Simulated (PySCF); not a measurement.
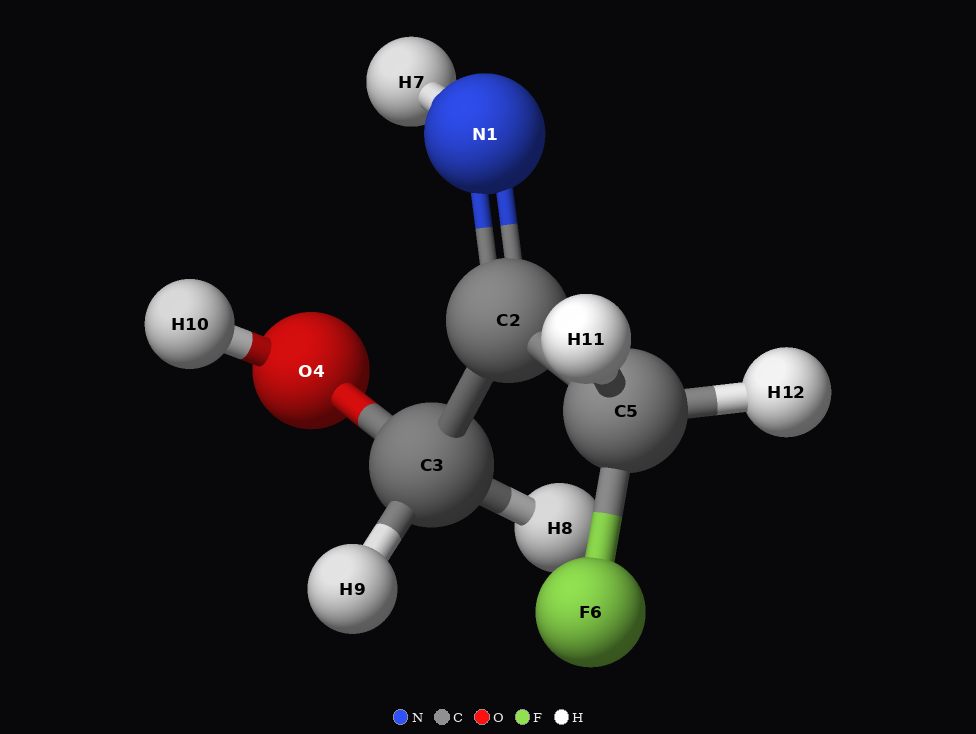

The geometry was computed by an optimisation with GFN2-xTB. No frequency run is at hand to confirm it as a minimum. Level of theory: delta-SCF UKS SCAN, pcX-2 on the ionised atom, pcseg-1 elsewhere, spin-free X2C (PySCF 2.14.0).

Give the core-electron binding energies (to vacuum) of N1 1s, C2 1s, C3 1s, O4 1s, C5 1s, F6 1s.

| atom | level | binding energy (eV) |
| --- | --- | --- |
| N1 | 1s | 404.6 |
| C2 | 1s | 292.4 |
| C3 | 1s | 292.7 |
| O4 | 1s | 539.4 |
| C5 | 1s | 293.4 |
| F6 | 1s | 692.9 |

Timing: the PySCF run behind this (12 atoms in its input) took 54 s of wall time on one thread of Arm Neoverse V2, with a peak memory of 0.49 GiB. The host was shared with other jobs, which can slow a run.
